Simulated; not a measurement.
# Simulated STM of Zr(0001)-(2x1)-Cl, fcc site, part 3 of 3

Wanted: filled- and empty-state images of Zr(0001)-(2x1)-Cl, fcc site.

Plane-wave DFT, PBE, built-in PAW (the session's first sound run).

So far, work function, upper face (eV): step 2 (relaxation) 4.09; step 3 (band densities for the images) 4.10.

## Step 4: Varying the input

Level of this step: plane-wave DFT, PBE, built-in PAW; Tersoff-Hamann images.

A run with a changed input: it repeats the earlier run that gave the images with kpoints.mp_grid.grid from [12, 24, 1] to [3, 5, 1]; its output block differs too.

Contents of input.yaml:

```yaml
crystal:
  lattice:
    - [6.46, 0.0, 0.0]
    - [1.615, 2.7972620542, 0.0]
    - [0.0, 0.0, 26.8399197407]
  atoms:
    - { symbol: Zr, position: [0.33333333, 0.66666667, 0.3166924522] }
    - { symbol: Zr, position: [0.83333333, 0.66666667, 0.3166924522] }
    - { symbol: Zr, position: [0.0, 0.0, 0.4125457567] }
    - { symbol: Zr, position: [0.5, 0.0, 0.4125457567] }
    - { symbol: Zr, position: [0.3294389798, 0.6705610202, 0.5140132247] }
    - { symbol: Zr, position: [0.8364725909, 0.6635274091, 0.5093971028] }
    - { symbol: Zr, position: [-0.0142599967, 0.0142599967, 0.6046115941] }
    - { symbol: Zr, position: [0.5141579473, -0.0141579473, 0.6036510533] }
    - { symbol: Cl, position: [0.1805748072, 0.3194251928, 0.6721017345] }
kpoints:
  mp_grid: { grid: [3, 5, 1] }
hamiltonian:
  xc: pbe
scf:
  occupations: { method: fermi_dirac, width: 0.05 }
  convergence: { dr2_threshold: 1.0e-09 }
  n_extra_bands: 20
efield:
  axis: 3
  dipole_correction: true
  ramp_position: 0.97
  ramp_width: 0.06
output:
  band_densities: [{ e_range: [-1.0, 0] }, { e_range: [0, 1.0] }]
  write_potential: true
  write_density: true
  volumetric_format: npy
```

On the command line:

```sh
$ dft run input.yaml --threads 4 --pin off --max-ram 6144MiB --backend cpu --events-out ev --progress --plain --runs-dir out
```

Numbers of over 12 decimals in the logs are rounded to 6 here.

Log:

```text
Warning: crystal.symmetry: narrowed to the stabiliser of the k-point mesh — unitary ops 2 → 1; excluded 1 operation that carries a point of the 3×5×1 mesh (shift [0, 0, 0]) off the mesh (the run samples exactly the mesh kpoints.mp_grid names, as under crystal.symmetry.detect: false, and its converged state has the mesh's symmetry, not the crystal's; ε∞, the Born charges and the force constants of a linear response (`dielectric:` by the response, `phonons.method: dfpt`) are averaged over those of the crystal's operations that the state keeps within a tolerance, where `mesh_tensors`, `unaveraged_element` or `gamma_mean_max_change_ev_ang2` stands beside them; [rest of the remark cut]
[...]
Crystal: 9 atoms, lattice volume = 485.006 Å³
Basis set: ecut = 420 eV, 9537 PW (Γ)
Bands: 72, of which v1, the nominal top of the filled ones, is band 52 counted from 1 (51 counted from 0)
Symmetry: 1 space group operations
k-points: 8 of 15 (time reversal used)
[...]
SCF iter   1: F=—  HF=-34550.041289 eV  |F-HF|=—  |Δ(HF+E_count)|=         —  Δρ=5.84e-3  dr2=2.11e0  ethr=1.77e-3  p=0.010 e·Å  D=3.68e-3 V/Å  ΔV_dip=-0.10 eV  dr2_dipole=4.61e-3  V_vac-E_F(+/−)=4.01/4.11 eV  ⟨swp⟩=8.4  Hψ=2652  notcnv=0  defer=6
[...]
SCF iter  11: F=-34549.990062 eV  HF=-34549.990062 eV  |F-HF|=4.73e-10  |Δ(HF+E_count)|=  4.95e-10  Δρ=1.83e-7  dr2=6.62e-10  ethr=1.00e-12  p=0.010 e·Å  D=3.55e-3 V/Å  ΔV_dip=-0.10 eV  dr2_dipole=6.60e-14  V_vac-E_F(+/−)=4.09/4.18 eV  ⟨swp⟩=13.9  Hψ=1664  notcnv=0
SCF 1 converged in 11 iterations: F = -34549.990062 eV  dr2 = 6.62e-10
[...]
SCF converged after 11 iterations
Free energy (F): -34549.990062 eV
[...]
Internal energy: -34549.881053 eV  (E = F + TS)
E sigma→0 (E₀):  -34549.935558 eV
Entropy (-TS):   -0.109008 eV (-12.112 meV/atom)
Fermi energy:    3.367133 eV
Dipole field:    D = 0.003549 V/Å  (p = 0.009514 e·Å, saw-weighted, corrected)
Work function:   Φ+ = 4.0853 eV   Φ− = 4.1805 eV
[...]
--- Band table (eV; the first three rows and the last of 8) ---
  k-point 0: bands = [... 48 lower, 3.4004, 3.6514, 3.9036, 4.0193, 4.1676, 4.1726, 4.2220, 4.2268, ... 16 higher]
  k-point 1: bands = [... 48 lower, 2.9408, 3.0545, 3.1947, 3.3386, 3.4103, 3.5738, 3.7154, 3.7892, ... 16 higher]
  k-point 2: bands = [... 48 lower, 2.5999, 2.8060, 3.3457, 3.5450, 3.7017, 3.9978, 4.2395, 4.3020, ... 16 higher]
  k-point 7: bands = [... 48 lower, 2.5922, 2.6672, 2.8052, 2.8476, 2.9683, 3.5156, 3.6501, 3.7972, ... 16 higher]
--- Band densities, each state counted as filled ---
  window                                       electrons  max residual (eV)  cut levels
  e_range: [-1, 0]                             10.933333             2.8e-6           0
  e_range: [0, 1]                              14.133333             2.2e-4           0
```

The job ended after 19 s (4 threads of Arm Neoverse N1, shared host; peak memory 1.1 GiB; 71 s of CPU time).

| quantity | this run | earlier run | difference |
| --- | --- | --- | --- |
| work function, upper face (eV) | 4.085 | 4.097 | -0.011 |
| work function, lower face (eV) | 4.181 | 4.177 | 0.0037 |
| dipole along the normal (e·Å) | 0.009514 | 0.008012 | 0.0015 |
| decay constant at -1 V (Å⁻¹) | 1.253 | 1.234 | 0.020 |
| corrugation at -1 V, setpoint from 3.5 Å (Å) | 0.4285 | 0.4314 | -0.0029 |
| decay constant at +1 V (Å⁻¹) | 1.086 | 1.074 | 0.012 |
| corrugation at +1 V, setpoint from 3.5 Å (Å) | 0.3262 | 0.1920 | 0.13 |

What moves beyond 0.01 in its unit (for the dipole 0.5 % and 5e-5 e·Å, for corrugations under 0.1 Å a tenth of their size): dipole along the normal (+0.0015 e·Å), corrugation at +1 V, setpoint from 3.5 Å (+0.134 Å), decay constant at -1 V (+0.0197 Å⁻¹), decay constant at +1 V (+0.0118 Å⁻¹) and work function, upper face (-0.0113 eV).

The change shows in the results, which are not taken further.

## Step 5: A changed input: scf.initial_density.chi_scale = 0.1

Another changed input: it repeats the earlier run that gave the images with scf.initial_density.chi_scale to 0.1; its output block differs too.

input.yaml, as its differences from that of step 4:

```diff
@@ -16,3 +16,3 @@
 kpoints:
-  mp_grid: { grid: [3, 5, 1] }
+  mp_grid: { grid: [12, 24, 1] }
 hamiltonian:
@@ -23,2 +23,3 @@
   n_extra_bands: 20
+  initial_density: { chi_scale: 0.1 }
 efield:
```

Log:

```text
[...]
Crystal: 9 atoms, lattice volume = 485.006 Å³
Basis set: ecut = 420 eV, 9537 PW (Γ)
Bands: 72, of which v1, the nominal top of the filled ones, is band 52 counted from 1 (51 counted from 0)
Symmetry: 2 space group operations
[...]
k-points: 85 of 288 (time reversal used)
[...]
SCF iter   1: F=—  HF=-35076.397408 eV  |F-HF|=—  |Δ(HF+E_count)|=         —  Δρ=2.04e-1  dr2=9.24e3  ethr=3.10e-3  p=-4.439 e·Å  D=-1.66e0 V/Å  ΔV_dip=44.45 eV  dr2_dipole=5.19e3  V_vac-E_F(+/−)=44.18/-0.27 eV  ⟨swp⟩=24.7  Hψ=73496  notcnv=0  defer=496
[...]
SCF iter  26: F=-34549.949259 eV  HF=-34549.949259 eV  |F-HF|=3.64e-11  |Δ(HF+E_count)|=  1.82e-10  Δρ=1.01e-7  dr2=1.72e-10  ethr=1.00e-12  p=0.008 e·Å  D=2.99e-3 V/Å  ΔV_dip=-0.08 eV  dr2_dipole=5.71e-11  V_vac-E_F(+/−)=4.10/4.18 eV  ⟨swp⟩=2.0  Hψ=10229  notcnv=0
SCF 1 converged in 26 iterations: F = -34549.949259 eV  dr2 = 1.72e-10
[...]
SCF converged after 26 iterations
Free energy (F): -34549.949259 eV
[...]
Internal energy: -34549.845899 eV  (E = F + TS)
E sigma→0 (E₀):  -34549.897579 eV
Entropy (-TS):   -0.103360 eV (-11.484 meV/atom)
Fermi energy:    3.360904 eV
Dipole field:    D = 0.002986 V/Å  (p = 0.008004 e·Å, saw-weighted, corrected)
Work function:   Φ+ = 4.0967 eV   Φ− = 4.1768 eV
[...]
--- Band table (eV; the first three rows and the last of 85) ---
  k-point 0: bands = [... 48 lower, 3.4085, 3.6547, 3.9013, 4.0160, 4.1651, 4.1697, 4.2154, 4.2276, ... 16 higher]
  k-point 1: bands = [... 48 lower, 3.4056, 3.6436, 3.8432, 3.9486, 4.0931, 4.1375, 4.1837, 4.2469, ... 16 higher]
  k-point 2: bands = [... 48 lower, 3.3762, 3.6041, 3.6985, 3.7740, 3.9301, 4.0030, 4.1503, 4.2983, ... 16 higher]
  k-point 84: bands = [... 48 lower, 2.7202, 2.7747, 3.0140, 3.0160, 3.1325, 3.4325, 3.4847, 3.5519, ... 16 higher]
--- Band densities, each state counted as filled ---
  window                                       electrons  max residual (eV)  cut levels
  e_range: [-1, 0]                             11.472222             6.4e-6           0
  e_range: [0, 1]                              13.812500             4.8e-4           0
```

Run time: 18 min. Hardware: 4 threads; peak memory 3.2 GiB; 70 min of CPU time.

Numbers from this step:

- dipole along the normal: 0.008004 e·Å
- decay constant at +1 V: 1.075 Å⁻¹
- step between the vacuum levels: -0.08014 eV

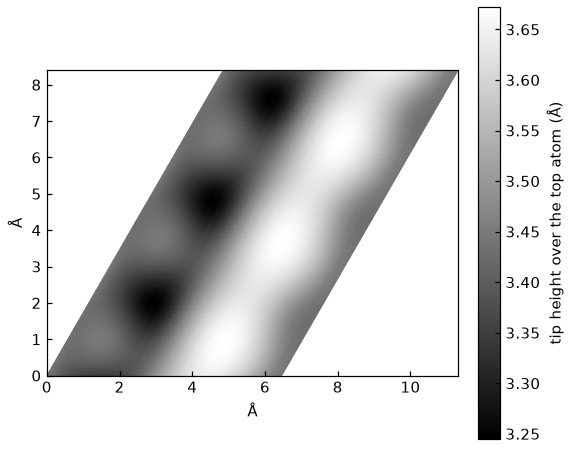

Tip height over the top atom over a1 and a2. Constant current at the density 3.312e-06 e/Å^3, sample bias -1 V. The cell is repeated, with its origin at the lower left corner.

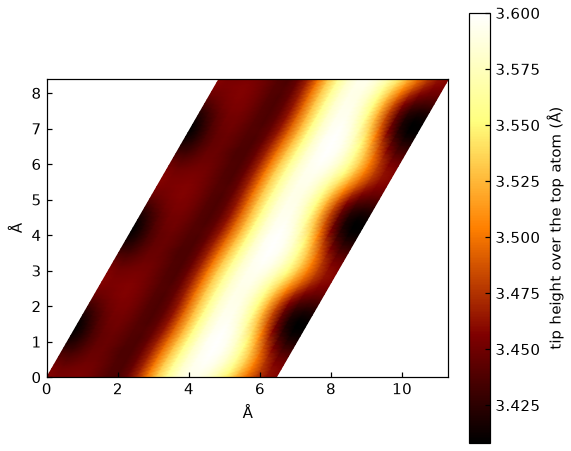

Tip height over the top atom over a1 and a2. Constant current at the density 8.803e-06 e/Å^3, sample bias +1 V. The cell is repeated, with its origin at the lower left corner.

| quantity | this run | earlier run | difference |
| --- | --- | --- | --- |
| work function, upper face (eV) | 4.097 | 4.097 | 5.2e-5 |
| work function, lower face (eV) | 4.177 | 4.177 | -2.9e-5 |
| dipole along the normal (e·Å) | 0.008004 | 0.008012 | -8.1e-6 |
| decay constant at -1 V (Å⁻¹) | 1.234 | 1.234 | 1.3e-5 |
| corrugation at -1 V, setpoint from 3.5 Å (Å) | 0.4314 | 0.4314 | -2.0e-6 |
| decay constant at +1 V (Å⁻¹) | 1.075 | 1.074 | 9.1e-4 |
| corrugation at +1 V, setpoint from 3.5 Å (Å) | 0.1920 | 0.1920 | -7.9e-5 |

Nothing in the table moves by 0.01 in its unit (for the dipole 0.5 % and 5e-5 e·Å). The run took 26 SCF cycles against 11.

## Step 6: Outcome

| Item | Value |
| --- | --- |
| work function | 4.10 eV |
| filled states, sample bias -0.3 V, setpoint the mean density at 3.5 Å | corrugation 0.81 Å, highest 1.7 Å off the nearest upper atom (Zr) |
| filled states, sample bias -1 V, setpoint the mean density at 3.5 Å | corrugation 0.43 Å, highest 1.7 Å off the nearest upper atom (Zr) |
| filled states, sample bias -2 V, setpoint the mean density at 3.5 Å | corrugation 0.24 Å, highest over Cl |
| empty states, sample bias +0.3 V, setpoint the mean density at 3.5 Å | corrugation 0.58 Å, highest 1.7 Å off the nearest upper atom (Zr) |
| empty states, sample bias +1 V, setpoint the mean density at 3.5 Å | corrugation 0.19 Å, highest 1.8 Å off the nearest upper atom (Zr) |
| empty states, sample bias +2 V, setpoint the mean density at 3.5 Å | corrugation 0.32 Å, highest over Cl |

**Reading.** The bright spots lie over a site between the upper atoms or, by bias and height, over Cl in the filled states and over a site between the upper atoms or, by bias and height, over Cl in the empty states, with corrugations from 0.19 to 0.81 Å. Between 3 and 5 Å the density falls as exp(−2κz) with κ from 0.98 to 1.27 Å⁻¹, so the current drops by a factor of 7.1 to 13 per ångström. The Tersoff-Hamann model takes an s-wave tip and leaves out forces between tip and sample. The in-plane cell was held at the value typed in, not relaxed. Spin-orbit coupling is left out.

[Logs are printed without paths, hosts, clocks, repeated set-up lines and the standing remarks that a program may print on its own settings, such as how far it seeks lower states.]

[Hosts, paths, dates, database ids (printed as entryN), source tags and the programs' standing remarks are cut or masked in the printed files.]
